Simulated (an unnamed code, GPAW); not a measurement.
# Geometry or basis: what sets the conductance of nonane-1,9-dithiol between two Pd chains, part 2 of 4

Aim: the conductance of nonane-1,9-dithiol between two Pd chains after relaxation, and whether geometry, basis or functional moves it most.

GPAW 26.7.0 and the unnamed code; unnamed-code plane waves; relaxation of the junction with the lead ends held (the session's first sound run).

So far: The starting structure; Relaxation.

## Step 2: Relaxation (continued)

The steps of the relaxation (22 of 36):

```
step  energy less that of the first step (eV)  largest force component (eV/Å)
   1                                   0.0000                          3.3009
   3                                  -1.4526                          0.6893
   4                                  -1.6411                          0.5792
   6                                  -1.9052                          0.2295
   8                                  -2.0744                          0.1097
   9                                  -2.1456                          0.1858
  11                                  -2.2924                          0.1361
  13                                  -2.4059                          0.0980
  14                                  -2.4615                          0.1028
  16                                  -2.5770                          0.1192
  18                                  -2.7116                          0.1706
  19                                  -2.7858                          0.1268
  21                                  -2.9071                          0.2538
  23                                  -2.9958                          0.1060
  24                                  -3.0321                          0.0626
  26                                  -3.0926                          0.0494
  28                                  -3.1373                          0.0564
  29                                  -3.1546                          0.0435
  31                                  -3.1796                          0.0657
  33                                  -3.1888                          0.0846
  34                                  -3.1899                          0.0686
  36                                  -3.1908                          0.0159
```

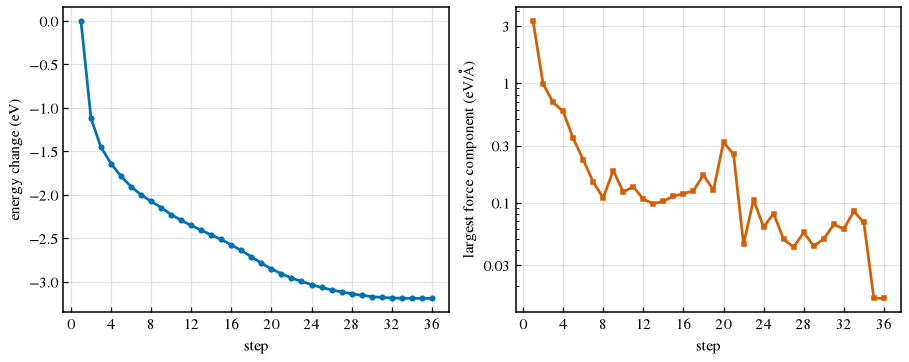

Energy and largest force along the relaxation.

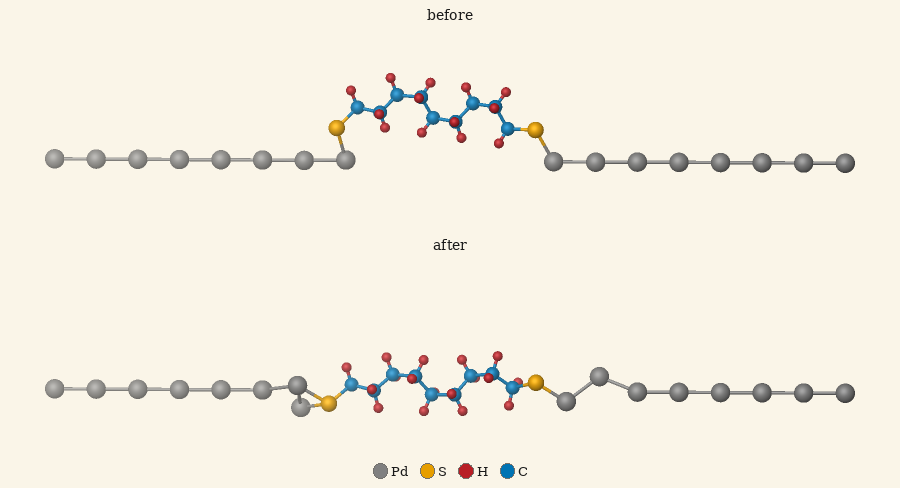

Before and after, at one scale.

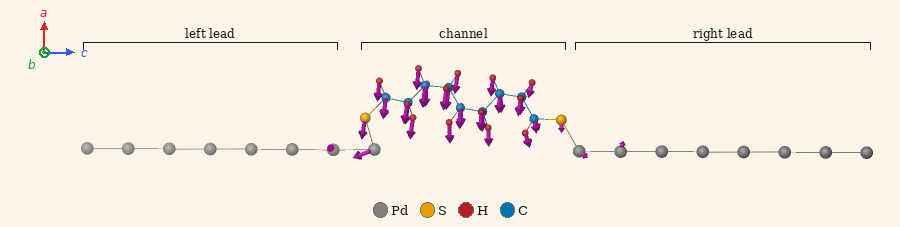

Displacements in the relaxation, scaled; the longest in the cell stands for 3.33 Å.

The atoms that moved most (Å):

```
atom      dx      dy      dz  length
 H17  -3.219  -0.800  -0.261   3.327
 H11  -3.083  -0.874  -0.369   3.225
 H16  -3.022  -1.029  -0.348   3.212
 H20  -3.078  -0.660  -0.489   3.186
 H15  -3.047  -0.585  -0.460   3.136
 C18  -3.012  -0.802  -0.343   3.136
 Pd8  -1.105  -0.822  -2.789   3.110
 C19  -2.989  -0.729  -0.430   3.107
```

Numbers from this step:

```
free energy         : -115881.5101 eV
smearing term TS    : 1.560 eV
symmetry operations : 1
```

The relaxation lowered the energy of the cell by 3.19 eV.

## Step 3: Plane-wave reference (PBE)

Plane waves give the reference curve, free of the bias of atom-centred orbitals.

This step: unnamed-code plane waves; Landauer transmission by layers, zero bias (unnamed code).

Contents of input.yaml:

```yaml
crystal:
  lattice:
    - [16.5202955951, 0.0, 0.0]
    - [0.0, 10.7631987154, 0.0]
    - [0.0, 0.0, 50.0383984392]
  atoms:
    - { symbol: Pd, position: [0.5, 0.5, 0.0249808155] }
    - { symbol: Pd, position: [0.5, 0.5, 0.0749424465] }
    - { symbol: Pd, position: [0.5, 0.5, 0.1249040776] }
    - { symbol: Pd, position: [0.5, 0.5, 0.1748657086] }
    - { symbol: Pd, position: [0.5, 0.5, 0.2248273396] }
    - { symbol: Pd, position: [0.5, 0.5, 0.2747889706] }
    - { symbol: Pd, position: [0.5214589622, 0.6201825328, 0.3193911862] }
    - { symbol: Pd, position: [0.4346235466, 0.4232406854, 0.3191368353] }
    - { symbol: S, position: [0.4534547062, 0.5461933686, 0.3554817051] }
    - { symbol: H, position: [0.5834627808, 0.491551059, 0.3756018007] }
    - { symbol: H, position: [0.510295465, 0.372461033, 0.3802903096] }
    - { symbol: C, position: [0.5203786016, 0.4731603673, 0.3811752581] }
    - { symbol: C, position: [0.5012717337, 0.5249731911, 0.4091584429] }
    - { symbol: H, position: [0.5086994009, 0.6266728142, 0.4088908441] }
    - { symbol: H, position: [0.4373747121, 0.5069186084, 0.4140394057] }
    - { symbol: H, position: [0.6203206484, 0.4788527895, 0.4233668873] }
    - { symbol: H, position: [0.5467832629, 0.3680716508, 0.4320671653] }
    - { symbol: C, position: [0.5576783584, 0.4689353776, 0.4306290519] }
    - { symbol: C, position: [0.553506282, 0.5269911387, 0.4589258177] }
    - { symbol: H, position: [0.548408544, 0.62884252, 0.4570812986] }
    - { symbol: H, position: [0.4267952086, 0.5004543459, 0.4686851696] }
    - { symbol: H, position: [0.6123853676, 0.5100317059, 0.4685783021] }
    - { symbol: H, position: [0.4896921796, 0.3769475132, 0.4786776806] }
    - { symbol: C, position: [0.4862159141, 0.4792093021, 0.4775646226] }
    - { symbol: C, position: [0.4880794391, 0.5332570015, 0.5062563336] }
    - { symbol: H, position: [0.4948418213, 0.6350766687, 0.5049779829] }
    - { symbol: H, position: [0.4286416293, 0.5170399167, 0.5155965095] }
    - { symbol: H, position: [0.6133735155, 0.4891871195, 0.5141259898] }
    - { symbol: H, position: [0.5451320321, 0.3809503288, 0.5276105721] }
    - { symbol: C, position: [0.5549238549, 0.4813101365, 0.5245658586] }
    - { symbol: C, position: [0.5651023724, 0.5465852062, 0.5520288757] }
    - { symbol: H, position: [0.5532151512, 0.6467028733, 0.549641751] }
    - { symbol: H, position: [0.4480802002, 0.5021278805, 0.5708855054] }
    - { symbol: H, position: [0.628811634, 0.5391363836, 0.558212892] }
    - { symbol: H, position: [0.528231363, 0.3988958499, 0.579501696] }
    - { symbol: C, position: [0.51313237, 0.496260504, 0.5752018024] }
    - { symbol: S, position: [0.5351141978, 0.5913798502, 0.6052428074] }
    - { symbol: Pd, position: [0.4654702261, 0.5371198074, 0.6405941413] }
    - { symbol: Pd, position: [0.5539541724, 0.4672907071, 0.6788650299] }
    - { symbol: Pd, position: [0.5, 0.5, 0.7252110294] }
    - { symbol: Pd, position: [0.5, 0.5, 0.7751726604] }
    - { symbol: Pd, position: [0.5, 0.5, 0.8251342914] }
    - { symbol: Pd, position: [0.5, 0.5, 0.8750959224] }
    - { symbol: Pd, position: [0.5, 0.5, 0.9250575535] }
    - { symbol: Pd, position: [0.5, 0.5, 0.9750191845] }
kpoints:
  mp_grid: { grid: [1, 1, 2] }
hamiltonian:
  xc: pbe
scf:
  occupations: { method: fermi_dirac, width: 0.1 }
output:
  transmission:
    leads: [[0, 1]]
    e_range: [-2, 2]
    de: 0.025
    kmesh: [1, 1]
    reduced_basis: true
  write_potential: true
  write_density: true
  volumetric_format: npy
  elf: true
```

Run with:

```
$ dft run input.yaml --threads 4 --pin off --max-ram 8192MiB --backend cpu --events-out ev --progress --plain --runs-dir out
```

Numbers of over 12 decimals in the logs are rounded to 6 here.

The program printed:

```text
Engine: dft, aarch64-unknown-linux-gnu
Pseudopotentials: kind: paw
Pseudopotential: Pd, paw, valence charge 18, recommended cutoff 420 eV (normal), Pd.paw
Pseudopotential: S, paw, valence charge 6, recommended cutoff 420 eV (normal), S.paw
Pseudopotential: H, paw, valence charge 1, recommended cutoff 420 eV (normal), H.paw
Pseudopotential: C, paw, valence charge 4, recommended cutoff 420 eV (normal), C.paw
Functional definition: PBE
  parameter kappa = 0.804
  parameter beta = 0.066725
  exchange = pbe_x(kappa = kappa, mu = beta*pi^2/3)
  correlation = pbe_c(beta = beta)
Error: memory limit exceeded: the `scf loop` phase needs 8.71 GiB against the run's memory maximum of 8.00 GiB; largest carriers: eigensolver slots 2.34 GiB, projector tables 1.67 GiB, wavefunctions 1.15 GiB, iteration grids 0.79 GiB, ion tables 0.76 GiB; wavefunction blocks cannot be spilled: output.elf is not yet supported with spilled wavefunction blocks
with nothing else changed it takes a maximum of at least 8.71 GiB, with nothing to spare, and 9.59 GiB leaves up to a tenth: --max-ram 9.59GiB where that set the maximum, else more of the term that did, and with no share typed, where 9.59 GiB is over 0.88 of the host's memory or its container's limit, a share of 0.88 or more that holds the maximum too (--max-ram-frac F), where one does; The budget is ten elevenths of [...]
```

The job ended after 6.5 s (4 threads of Arm Neoverse N1, shared host; peak memory 0.61 GiB).

The program refused the input before any cycle.

The program's message: “Error: memory limit exceeded: the `scf loop` phase needs 8.71 GiB against the run's memory maximum of 8.00 GiB; largest carriers: eigensolver slots 2.34 GiB, projector tables 1.67 GiB, wavefunctions 1 …”

## Step 4: Double-zeta polarised basis

The script solves lead and junction separately, takes H and S in the orbital basis, and joins semi-infinite leads through their self-energies; the dzp basis is the working standard.

This step: GPAW LCAO, PAW setups; Landauer transmission from Green's functions with principal layers (ASE), zero bias (GPAW 26.7.0).

Contents of run.py:

```python
import json
import numpy as np
from ase import Atoms
from ase.transport.calculators import TransportCalculator
from gpaw import GPAW, FermiDirac
from gpaw.lcao.tools import get_lcao_hamiltonian
from scipy.linalg import eigh

# The junction with lead layers at both ends, along the third cell vector
device = Atoms(
    ['Pd', 'Pd', 'Pd', 'Pd', 'Pd', 'Pd', 'Pd', 'Pd', 'S', 'H', 'H', 'C', 'C', 'H', 'H', 'H', 'H', 'C', 'C', 'H', 'H', 'H', 'H', 'C', 'C', 'H', 'H', 'H', 'H', 'C', 'C', 'H', 'H', 'H', 'H', 'C', 'S', 'Pd', 'Pd', 'Pd', 'Pd', 'Pd', 'Pd', 'Pd', 'Pd'],
    positions=[
        [8.26015, 5.38160, 1.25000],
        [8.26015, 5.38160, 3.75000],
        [8.26015, 5.38160, 6.25000],
        [8.26015, 5.38160, 8.75000],
        [8.26015, 5.38160, 11.25000],
        [8.26015, 5.38160, 13.75000],
        [8.61466, 6.67515, 15.98182],
        [7.18011, 4.55542, 15.96910],
        [7.49121, 5.87879, 17.78774],
        [9.63898, 5.29066, 18.79451],
        [8.43023, 4.00887, 19.02912],
        [8.59681, 5.09272, 19.07340],
        [8.28116, 5.65039, 20.47363],
        [8.40386, 6.74500, 20.46024],
        [7.22556, 5.45607, 20.71787],
        [10.24788, 5.15399, 21.18460],
        [9.03302, 3.96163, 21.61995],
        [9.21301, 5.04724, 21.54799],
        [9.14409, 5.67211, 22.96391],
        [9.05987, 6.76836, 22.87162],
        [7.05078, 5.38649, 23.45226],
        [10.11679, 5.48957, 23.44691],
        [8.08986, 4.05716, 23.95226],
        [8.03243, 5.15782, 23.89657],
        [8.06322, 5.73955, 25.33226],
        [8.17493, 6.83546, 25.26829],
        [7.08129, 5.56500, 25.79962],
        [10.13311, 5.26522, 25.72604],
        [9.00574, 4.10024, 26.40079],
        [9.16751, 5.18044, 26.24844],
        [9.33566, 5.88301, 27.62264],
        [9.13928, 6.96059, 27.50319],
        [7.40242, 5.40450, 28.56620],
        [10.38815, 5.80283, 27.93208],
        [8.72654, 4.29340, 28.99734],
        [8.47710, 5.34135, 28.78218],
        [8.84024, 6.36514, 30.28538],
        [7.68971, 5.78113, 32.05430],
        [9.15149, 5.02954, 33.96932],
        [8.26015, 5.38160, 36.28840],
        [8.26015, 5.38160, 38.78840],
        [8.26015, 5.38160, 41.28840],
        [8.26015, 5.38160, 43.78840],
        [8.26015, 5.38160, 46.28840],
        [8.26015, 5.38160, 48.78840]],
    cell=[[16.5203, 0.0, 0.0], [0.0, 10.7632, 0.0], [0.0, 0.0, 50.0384]],
    pbc=True)

# One principal layer of the lead: the first 5 atoms of the device
lead = Atoms(
    ['Pd', 'Pd', 'Pd', 'Pd', 'Pd'],
    positions=[
        [8.26015, 5.38160, 1.25000],
        [8.26015, 5.38160, 3.75000],
        [8.26015, 5.38160, 6.25000],
        [8.26015, 5.38160, 8.75000],
        [8.26015, 5.38160, 11.25000]],
    cell=[[16.5203, 0.0, 0.0], [0.0, 10.7632, 0.0], [0.0, 0.0, 12.5]],
    pbc=True)

settings = dict(mode='lcao', basis='dzp', xc='PBE', h=0.2,
                occupations=FermiDirac(0.1), maxiter=250,
                mixer=dict(beta=0.1, nmaxold=8, weight=100.0),
                convergence=dict(density=0.0001))
energies = np.arange(-2, 2 + 1e-9, 0.025)
eta = 0.0001
n1, n2 = 1, 1
# k and -k transmit alike, so half of the mesh across the current serves
mesh = [(i, j) for i in range(n1) for j in range(n2) if (i, j) <= (-i % n1, -j % n2)]
weights = np.array([1 if (i, j) == (-i % n1, -j % n2) else 2 for i, j in mesh]) / (n1 * n2)

# [... helper functions left out ...]
fermi_lead = ground_state(lead, (1, 1, 9), 'lead.txt')
fermi_device = ground_state(device, (1, 1, 2), 'device.txt')
# [... loop over the mesh left out, but for ...]
        # Shift the lead onto the potential of the device's first layer
        shift = ((H[:, 0, 0] - H0[:, 0, 0]) / S0[0, 0]).real.mean()
# [...]
kT = 8.617333e-5 * 300
bias = [0.1, 0.2, 0.5, 1.0, 1.5, 2.0]
# [... integrals and printing left out ...]
```

Run with:

```
$ OMP_NUM_THREADS=1 OPENBLAS_NUM_THREADS=1 python run.py
```

The program printed:

```text
basis functions: device 665, principal layer 135
Fermi level: lead -4.5901 eV, device -4.2712 eV; lead shifted by -0.0039 eV
largest coupling past the next layer 1.07e-04 eV, largest misfit of the first layer 0.194 eV
  E-E_F (eV)   T (one spin)  [channel counts left out]
    -2.000    6.2375e-07
    -1.975    6.8858e-07
    -1.950    7.8037e-07
    -1.925    8.8541e-07
    -1.900    9.9465e-07
    -1.875    1.0984e-06
    -1.850    1.1926e-06
    -1.825    1.2753e-06
    -1.800    1.3516e-06
    -1.775    1.4380e-06
    -1.750    1.5689e-06
    -1.725    1.8040e-06
    -1.700    2.2430e-06
    -1.675    3.0536e-06
    -1.650    4.5352e-06
    -1.625    7.2475e-06
[...]
1.825    4.4849e-06
     1.850    4.4140e-06
     1.875    4.3452e-06
     1.900    4.2783e-06
     1.925    4.2134e-06
     1.950    4.1504e-06
     1.975    4.0892e-06
     2.000    4.0299e-06
conductance at 300 K: 1.8146e-05 G0 a cell; thermopower 25.31 uV/K
current from the zero-bias T(E) at 0.1 V: 0.00014283 uA
current from the zero-bias T(E) at 0.2 V: 0.00029686 uA
current from the zero-bias T(E) at 0.5 V: 0.00071512 uA
current from the zero-bias T(E) at 1.0 V: 0.0011574 uA
current from the zero-bias T(E) at 1.5 V: 0.0015356 uA
current from the zero-bias T(E) at 2.0 V: 0.0027661 uA
```

This step gave:

- conductance: 1.81e-5 G₀
- largest coupling past the next principal layer: 1.07e-4 eV
- largest misfit of the first principal layer: 0.1938 eV
- shift that aligns the lead: -0.003939 eV
- basis functions of the junction: 665
- basis functions of a principal layer: 135
- transmission at the Fermi level (one spin): 1.74e-5

One spin. The transmission, zone mean by energy, zero at the Fermi level:

```
energy (eV)  transmission, zone mean
     -2.000                   6.2e-7
     -1.800                   1.4e-6
     -1.600                   1.2e-5
     -1.500                   4.7e-5
     -1.400                   3.1e-5
     -1.250                   4.0e-5
     -1.200                   3.4e-5
     -1.000                   4.0e-5
     -0.850                   1.0e-4
     -0.800                   4.4e-5
     -0.600                   3.8e-6
     -0.400                   8.6e-6
     -0.200                   1.6e-5
     -0.125                   3.6e-5
      0.000                   1.7e-5
      0.200                   1.5e-5
      0.400                   1.5e-5
      0.600                   1.3e-5
      0.800                   1.1e-5
      1.000                   8.8e-6
      1.200                   7.2e-6
      1.400                   6.1e-6
      1.600                   5.2e-6
      1.800                   4.6e-6
      2.000                   4.0e-6
```

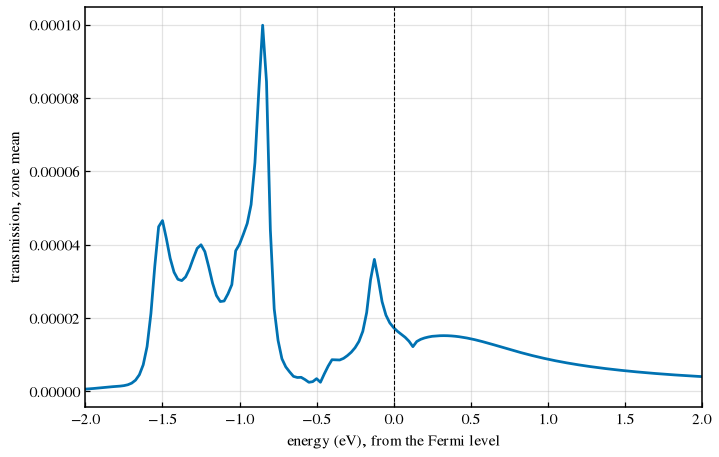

Transmission, zone mean, plotted against energy.

Not self-consistent under bias; the bias window is split evenly. The current through one cell, from the zero-bias transmission by bias:

```
bias (V)  current through one cell, from the zero-bias transmission (nA)
   0.100                                                           0.143
   0.200                                                           0.297
   0.500                                                           0.715
   1.000                                                            1.16
   1.500                                                            1.54
   2.000                                                            2.77
```

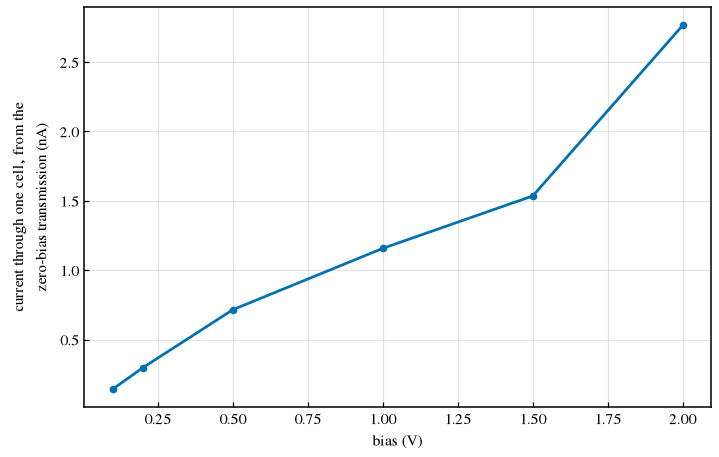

Current through one cell, from the zero-bias transmission against bias.

Transmission of the three most open eigenchannels against energy, zero at the Fermi level:

```
energy (eV)  channel 1  channel 2  channel 3
     -2.000     4.9e-7     1.3e-7     1.5e-9
     -1.500     4.7e-5     3.7e-8    2.0e-12
     -1.000     3.9e-5     8.6e-7    8.0e-10
     -0.500     3.2e-6     2.5e-7     5.5e-9
      0.000     1.6e-5     1.2e-6    3.1e-10
      0.500     1.4e-5          0          0
      1.000     8.8e-6          0          0
      1.500     5.6e-6          0          0
      2.000     4.0e-6          0          0
```

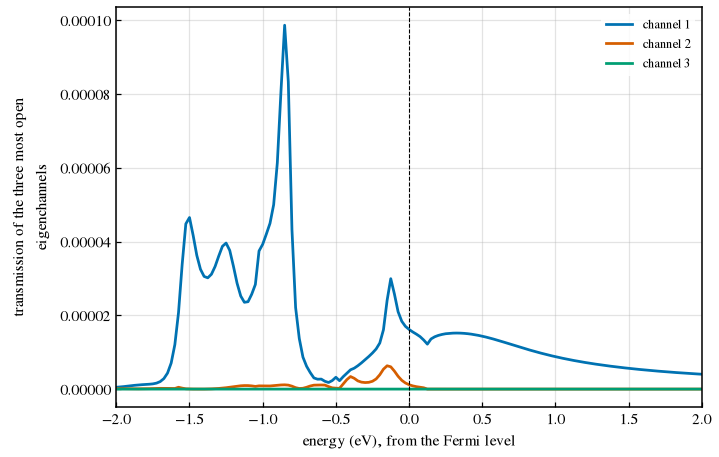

Transmission of the three most open eigenchannels against energy.

Couplings past the next layer reach 1.1e-4 eV, small enough to drop; the matrix elements of the cell's first layer differ from the bulk lead's by up to 0.19 eV. That layer keeps its own values in the calculation, and only beyond it is the lead taken as perfect. The Fermi levels of lead and junction count from different zeros of potential, one for each periodic cell; with both set to zero, the small remaining shift is what aligns them. By hand: G = 1.81e-5 × 77.48 μS = 0.00141 μS, a resistance of 7.1e5 kΩ; at 0.1 V a linear junction would pass 1.4e-4 μA, and the integral over the bias window gives 1.4e-4 μA.

(Part 2 of 4 ends here.)

[Logs are printed without paths, hosts, clocks, repeated set-up lines and the standing remarks that a program may print on its own settings, such as how far it seeks lower states.]

[Hosts, paths, dates, database ids (printed as entryN), source tags and the programs' standing remarks are cut or masked in the printed files.]
